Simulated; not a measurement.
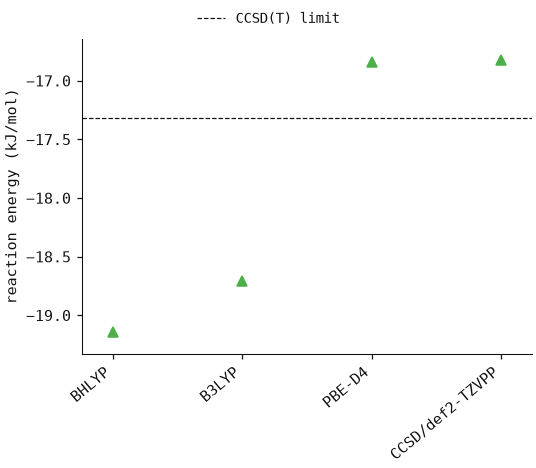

Electronic reaction energy of SnH₂OBrCl ([OH][SnH]([Cl])[Br]) + CH₄Br₂Si (C[SiH](Br)Br) → SnH₂OBr₂ ([OH][SnH]([Br])[Br]) + CH₄BrClSi (C[SiH](Cl)Br) (SMILES in brackets) at several levels (functionals in def2-TZVPP unless a basis is named), isolated molecules at PBE0-D4 triple-zeta geometries, minima by their frequencies, no zero-point or thermal terms. The line is frozen-core CCSD(T) at the basis limit (MP2 extrapolated from triple and quadruple zeta, plus CCSD(T) less MP2 in a smaller set). No dispersion term is added to BHLYP and B3LYP. The distance of CCSD/def2-TZVPP to the limit includes basis error. Core potentials past Kr.

What do zero-point energy and temperature add?

Answer. Zero-point change 0.3 kJ/mol; at 298.15 K and 1 bar the CCSD(T) limit plus thermal terms gives an enthalpy of reaction of −17.0 and a free energy of −17.0 kJ/mol (harmonic PBE0-D4 modes, ideal gas).

Which level comes closest to the line (CCSD(T) limit), and which misses most?

Answer. Closest PBE-D4 (−16.8 kJ/mol) and CCSD/def2-TZVPP (−16.8 kJ/mol), against −17.3 kJ/mol; farthest BHLYP (−19.1 kJ/mol).

Note: no scalar relativity up to krypton; outer-core shells are correlated without core-valence functions, which makes the correlated values less sure; spin-orbit coupling is left out, and with Sn it can shift these values.
